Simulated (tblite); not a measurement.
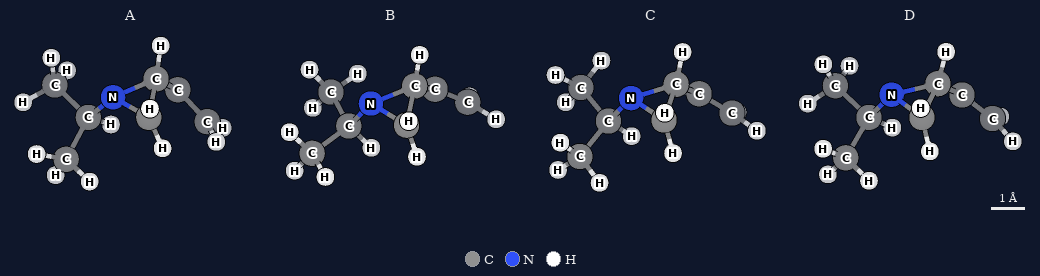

4 geometries from one relaxation of C$_{7}$H$_{12}$N (multiplicity 2), in shuffled order. The picture is a ball-and-stick view, seen from a free direction.

Level of theory: GFN2-xTB geometry optimisation, gas phase (tblite). 

### Order the frames from highest to lowest energy.

A, D, C, B. They are steps 0, 34, 66, 122, at +19.2 kcal/mol, +3.46 kcal/mol, +1.11 kcal/mol relative to the last. The largest move after the best rigid fit is that of an H atom, 1.35 Å. By element the largest moves are H 1.35 Å, C 0.74 Å, N 0.28 Å. Among the contacts that change: C–C 1.458 → 1.417 Å, C–H 1.121 → 1.082 Å, C–C 1.331 → 1.293 Å, C–N 1.418 → 1.450 Å. Among the angles between lasting bonds that change: C–C–C 121.6° → 149.2°, N–C–C 115.6° → 107.9°, C–C–C 115.0° → 122.6°. Groups turn about C–C by about 45°, C–N by about 25°, C–C by about 25°. After 122 geometry steps the energy has fallen by 19.2 kcal/mol. Cost: 0.82 s on 1 thread of Arm Neoverse V1 (shared host).
